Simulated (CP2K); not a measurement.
# One shape, several levels: C2H3AlF2 (SMILES C=[CH][Al]([F])[F])

We compute a comparison of 3 runs (AM1, PM3, PM6) of C2H3AlF2. 

The calculation is run with CP2K 2026.2.

3 further runs of the same task are left out: 3 set aside as unsound or not needed. Runs told in other sessions of the task aren't counted.

**1. The structure to begin with**

C2H3AlF2: 8 atoms, total charge 0, spin state singlet. As SMILES, `C=[CH][Al]([F])[F]`. The C1–H6 distance was set to 1.631 Å, away from the relaxed value. At this shape a bond of the SMILES string is far longer than usual.

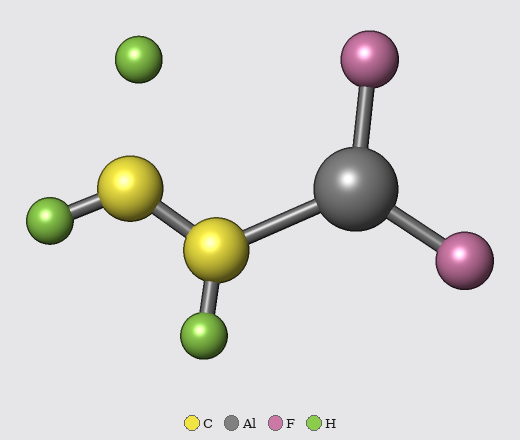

Viewed from a chosen angle; carbon yellow, aluminium grey, fluorine pink, hydrogen green.

**2. A single-point energy at AM1 (run 1)**

Contents of calc.inp:

```
&global
 project_name calc
 run_type ENERGY
 print_level MEDIUM
&end global

&force_eval
 method Quickstep
 &dft
  &qs
   method AM1
   eps_default 1.0E-10
   &se
    &coulomb
     cutoff [angstrom] 50
     rc_range [angstrom] 0
    &end coulomb
    &exchange
     cutoff [angstrom] 50
     rc_range [angstrom] 0
    &end exchange
   &end se
  &end qs
  ! no periodic images
  &poisson
   periodic NONE
   poisson_solver ANALYTIC
  &end poisson
  ! SCF settings
  &scf
   scf_guess ATOMIC
   eps_scf 1.0E-06
   max_scf 80
   added_mos 2
   &diagonalization
    algorithm STANDARD
   &end diagonalization
   &mixing
    method DIRECT_P_MIXING
    alpha 0.4
   &end mixing
  &end scf
  ! extra output
  &print
   &moments
    periodic F
    reference COM
    max_moment 1
   &end moments
   &mo ON
    energies T
    occupation_numbers T
    ndigits 6
    &each
     qs_scf 0
    &end each
    add_last NUMERIC
   &end mo
   &hirshfeld OFF
   &end hirshfeld
  &end print
 &end dft
 ! structure
 &subsys
  ! vacuum box
  &cell
   abc 18.3 19.2 21
   periodic NONE
  &end cell
  &coord
   SCALED T
   C    0.51999478   0.49585938   0.57161429
   C    0.48319150   0.46613542   0.52393810
   Al   0.48032811   0.50888542   0.44153333
   F    0.43607128   0.47485938   0.38106190
   F    0.52350844   0.58276042   0.42951429
   H    0.56392872   0.56909297   0.56265724
   H    0.52268877   0.47293750   0.61893810
   H    0.45525708   0.41723958   0.53372381
  &end coord
 &end subsys
&end force_eval
```

The run is started by

```sh
$ OMP_NUM_THREADS=1 cp2k.psmp -i calc.inp > calc.out 2>&1
```

The log of the run:

```text
CP2K| version string:                                       CP2K version 2026.2
[...]
 GLOBAL| Method name                                                        CP2K
[...]
 GLOBAL| Run type                                                         ENERGY
[...]
                             - Atoms:                                          8
[...]
                             - Spherical basis functions:                     23
[...]
 Number of electrons:                                                         28
[...]
     1 P_Mix/Diag. 0.40E+00    0.0     0.70851911       -42.9054839417 -4.29E+01
[...]
    15 DIIS/Diag.  0.26E-06    0.0     0.00000074       -48.4522740709 -6.82E-11
  *** SCF run converged in    15 steps ***
  Core-core repulsion energy [eV]:                           1634.97974536698098
  Core Hamiltonian energy [eV]:                             -2200.20553135119553
  Two-electron integral energy [eV]:                        -1506.45528496360294
  Electronic energy [eV]:                                   -2953.43317383299745
  Total energy [eV]:                                        -1318.45342846601625
  Atomic reference energy [eV]:                              1313.50720961413981
  Heat of formation [kcal/mol]:                              -114.06252545789005
[...]
 SE_DIPOLE| Moment [Debye]         -0.31622440       0.40593835      -1.75707384
 SE_DIPOLE| Derivative [a.u.]       0.00000000       0.00000000       0.00000000
 ENERGY| Total FORCE_EVAL ( QS ) energy [hartree]            -48.452274070888492
[...]
```

It took 0.84 s on 1 thread of Intel Xeon 6975P-C (Granite Rapids), shared host; peak memory 0.26 GiB.

**3. A single-point energy at PM3 (run 2)**

Contents of molecule.pdb:

```
HETATM    1 C    MOL A   1       0.177  -0.467   1.386  1.00  0.00           C
HETATM    2 C    MOL A   1      -0.496  -1.038   0.385  1.00  0.00           C
HETATM    3 Al   MOL A   1      -0.549  -0.217  -1.345  1.00  0.00          AL
HETATM    4 F    MOL A   1      -1.358  -0.871  -2.615  1.00  0.00           F
HETATM    5 F    MOL A   1       0.242   1.201  -1.598  1.00  0.00           F
HETATM    6 H    MOL A   1       0.981   0.939   1.198  1.00  0.00           H
HETATM    7 H    MOL A   1       0.227  -0.907   2.380  1.00  0.00           H
HETATM    8 H    MOL A   1      -1.007  -1.977   0.591  1.00  0.00           H
END
```

Contents of molecule.inp:

```
&GLOBAL
    PROJECT molecule
    RUN_TYPE ENERGY
    PRINT_LEVEL MEDIUM
&END GLOBAL

&FORCE_EVAL
    METHOD QS
    &DFT
        # Quickstep
        &QS
            METHOD PM3
            EPS_DEFAULT 1.0E-10
            &SE
                &COULOMB
                    CUTOFF [angstrom] 50
                    RC_RANGE [angstrom] 0
                &END COULOMB
                &EXCHANGE
                    CUTOFF [angstrom] 50
                    RC_RANGE [angstrom] 0
                &END EXCHANGE
            &END SE
        &END QS
        # no periodic images
        &POISSON
            PERIODIC NONE
            POISSON_SOLVER ANALYTIC
        &END POISSON
        # self-consistent field
        &SCF
            SCF_GUESS ATOMIC
            EPS_SCF 1.0E-07
            MAX_SCF 100
            ADDED_MOS 2
            &DIAGONALIZATION
                ALGORITHM STANDARD
            &END DIAGONALIZATION
            &MIXING
                METHOD DIRECT_P_MIXING
                ALPHA 0.4
            &END MIXING
        &END SCF
        # extra output
        &PRINT
            &MOMENTS
                PERIODIC F
                REFERENCE COM
                MAX_MOMENT 1
            &END MOMENTS
            &MO ON
                ENERGIES T
                OCCUPATION_NUMBERS T
                NDIGITS 6
                &EACH
                    QS_SCF 0
                &END EACH
                ADD_LAST NUMERIC
            &END MO
            &HIRSHFELD OFF
            &END HIRSHFELD
        &END PRINT
    &END DFT
    &SUBSYS
        # box in angstrom
        &CELL
            ABC 14.3 15.2 17
            PERIODIC NONE
        &END CELL
        &TOPOLOGY
            COORD_FILE_NAME molecule.pdb
            COORD_FILE_FORMAT PDB
            CONN_FILE_FORMAT OFF
            &CENTER_COORDINATES
            &END CENTER_COORDINATES
        &END TOPOLOGY
    &END SUBSYS
&END FORCE_EVAL
```

The run is started by

```sh
$ OMP_NUM_THREADS=1 cp2k.psmp molecule.inp > molecule.out
```

The log of the run:

```text
CP2K| version string:                                       CP2K version 2026.2
[...]
 GLOBAL| Method name                                                        CP2K
[...]
 GLOBAL| Run type                                                         ENERGY
[...]
                             - Atoms:                                          8
[...]
                             - Spherical basis functions:                     23
[...]
 Number of electrons:                                                         28
[...]
     1 P_Mix/Diag. 0.40E+00    0.0     0.72157065       -39.8636433024 -3.99E+01
[...]
    18 DIIS/Diag.  0.39E-07    0.0     0.00000006       -44.6580080348 -5.68E-14
  *** SCF run converged in    18 steps ***
  Core-core repulsion energy [eV]:                           1535.93298875653977
  Core Hamiltonian energy [eV]:                             -2057.53952674896800
  Two-electron integral energy [eV]:                        -1387.19932182328375
  Electronic energy [eV]:                                   -2751.13918766060988
  Total energy [eV]:                                        -1215.20619890407033
  Atomic reference energy [eV]:                              1210.26325761413932
  Heat of formation [kcal/mol]:                              -113.98694307788377
[...]
 SE_DIPOLE| Moment [Debye]         -0.19346064       0.42551504      -1.43332861
 SE_DIPOLE| Derivative [a.u.]       0.00000000       0.00000000       0.00000000
 ENERGY| Total FORCE_EVAL ( QS ) energy [hartree]            -44.658008034798243
[...]
```

It took 0.84 s on 1 thread of Intel Xeon 6975P-C (Granite Rapids), shared host; peak memory 0.26 GiB.

**4. A single-point energy at PM6 (run 3)**

Contents of calc.inp:

```
&GLOBAL
    PROJECT_NAME calc
    RUN_TYPE ENERGY
    PRINT_LEVEL MEDIUM
&END GLOBAL

&FORCE_EVAL
    METHOD QS
    &DFT
        CHARGE 0
        MULTIPLICITY 1
        ! Quickstep
        &QS
            METHOD PM6
            EPS_DEFAULT 1.0E-10
            &SE
                &COULOMB
                    CUTOFF [angstrom] 50
                    RC_RANGE [angstrom] 0
                &END COULOMB
                &EXCHANGE
                    CUTOFF [angstrom] 50
                    RC_RANGE [angstrom] 0
                &END EXCHANGE
            &END SE
        &END QS
        &POISSON
            PERIODIC NONE
            POISSON_SOLVER ANALYTIC
        &END POISSON
        &SCF
            SCF_GUESS ATOMIC
            EPS_SCF 1.0E-06
            MAX_SCF 80
            ADDED_MOS 2
            &DIAGONALIZATION
                ALGORITHM STANDARD
            &END DIAGONALIZATION
            &MIXING
                METHOD DIRECT_P_MIXING
                ALPHA 0.4
            &END MIXING
        &END SCF
        ! extra output
        &PRINT
            &MOMENTS
                PERIODIC F
                REFERENCE COM
                MAX_MOMENT 1
            &END MOMENTS
            &MO ON
                ENERGIES T
                OCCUPATION_NUMBERS T
                NDIGITS 6
                &EACH
                    QS_SCF 0
                &END EACH
                ADD_LAST NUMERIC
            &END MO
            &HIRSHFELD OFF
            &END HIRSHFELD
        &END PRINT
    &END DFT
    ! atoms, cell and kinds
    &SUBSYS
        ! vacuum box
        &CELL
            ABC [angstrom] 12.3 13.2 15
            PERIODIC NONE
        &END CELL
        &COORD
            C      0.177309    -0.467385     1.386498
            C     -0.496191    -1.038085     0.385298
            Al    -0.548591    -0.217285    -1.345202
            F     -1.358491    -0.870585    -2.615102
            F      0.241609     1.201115    -1.597602
            H      0.981300     0.938700     1.198400
            H      0.226609    -0.907485     2.380298
            H     -1.007391    -1.976885     0.590798
        &END COORD
        &TOPOLOGY
            &CENTER_COORDINATES
            &END CENTER_COORDINATES
        &END TOPOLOGY
    &END SUBSYS
&END FORCE_EVAL
```

The run is started by

```sh
$ OMP_NUM_THREADS=1 cp2k.psmp -i calc.inp > calc.out 2>&1
```

The log of the run:

```text
CP2K| version string:                                       CP2K version 2026.2
[...]
 GLOBAL| Method name                                                        CP2K
[...]
 GLOBAL| Run type                                                         ENERGY
[...]
                             - Atoms:                                          8
[...]
                             - Spherical basis functions:                     28
[...]
 Number of electrons:                                                         28
[...]
     1 P_Mix/Diag. 0.40E+00    0.0     0.70674174       -41.6227987309 -4.16E+01
[...]
    16 DIIS/Diag.  0.20E-06    0.0     0.00000024       -47.0668229153 -4.25E-12
  *** SCF run converged in    16 steps ***
  Core-core repulsion energy [eV]:                           1605.98412333568581
  Core Hamiltonian energy [eV]:                             -2164.92013815533437
  Two-electron integral energy [eV]:                        -1443.63474087217674
  Electronic energy [eV]:                                   -2886.73750859142319
  Total energy [eV]:                                        -1280.75338525573716
  Atomic reference energy [eV]:                              1275.20558661413952
  Heat of formation [kcal/mol]:                              -127.93528607259748
[...]
 SE_DIPOLE| Moment [Debye]         -0.54437901       0.43827798      -2.52734236
 SE_DIPOLE| Derivative [a.u.]       0.00000000       0.00000000       0.00000000
 ENERGY| Total FORCE_EVAL ( QS ) energy [hartree]            -47.066822915261369
[...]
```

Wall time 0.84 s (1 thread of Intel Xeon 6975P-C (Granite Rapids), shared host); peak memory 0.26 GiB.

**5. The series**

| run | level | SCF convergence threshold | iteration cap | energy (Eh) | dipole moment (D) | HOMO energy (eV) | LUMO energy (eV) | wall time |
| --- | --- | --- | --- | --- | --- | --- | --- | --- |
| 1 | AM1 | 1e-06 | 80 | -48.452274 | 1.83 | -10.32 | -0.16 | 0.84 s |
| 2 | PM3 | 1e-07 | 100 | -44.658008 | 1.51 | -10.10 | -2.03 | 0.84 s |
| 3 | PM6 | 1e-06 | 80 | -47.066823 | 2.62 | -10.48 | 0.76 | 0.84 s |

**6. Outcome**

| quantity | value |
| --- | --- |
| run 3: total energy | -47.06682 Eh |
| run 3: dipole moment | 2.62 D |
| run 3: HOMO energy | -10.48 eV |
| run 3: LUMO energy | 0.76 eV |
| run 3: HOMO–LUMO gap | 11.24 eV |
| run 3: heat of formation | -127.9 kcal/mol |

What this shows: The dipole moment (its size) runs from 1.51 D (PM3) to 2.62 D (PM6). The HOMO–LUMO gap runs from 8.07 eV (PM3) to 11.24 eV (PM6). In all runs a closed-shell determinant meets a far-stretched bond; if it breaks into open shells, such a determinant describes it badly, and no broken-symmetry solution was shown. Force-field and semi-empirical energies have zeros of their own, so their totals don't compare. All runs together took 2.5 s, the longest 0.84 s.
